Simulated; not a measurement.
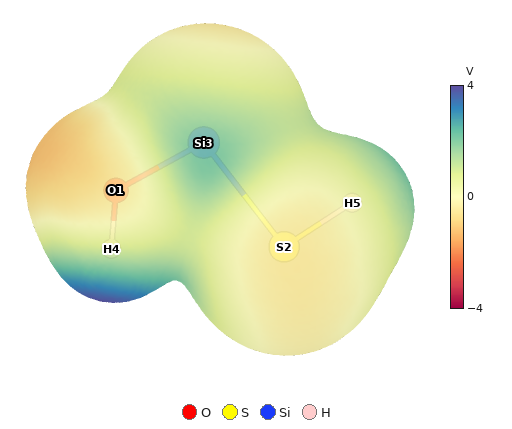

H₂OSSi (SMILES O[Si]#[SH]). The electrostatic potential painted on the density surface at 0.004 e/bohr³, seen at a tilt; red is negative and blue positive.

Geometry: PBE0-D3(BJ)/pcseg-1.

Method: isolated molecule in a Gaussian basis; Kohn-Sham density functional theory, functional PBE0.

```xyz
5

O    -4.5458   -0.3894    0.4865
S    -2.0823   -0.0190    2.0694
Si   -4.0749   -0.8965    2.0028
H    -3.9843    0.1433   -0.0939
H    -1.7884   -0.4747    3.3076
```

### Describe the electrostatic potential map.

The most negative region (about −1.2 V) lies over O1, the most positive (about +3.7 V) over H4. O1 is a likely acceptor of a hydrogen bond.

### What dipole moment does the calculation give?

Its dipole moment is 0.70 D.

The run behind this (5 atoms in its input) took 4.2 s of wall time on one thread of Arm Neoverse V1. The host was shared, so the time is rough. The program was a development build.
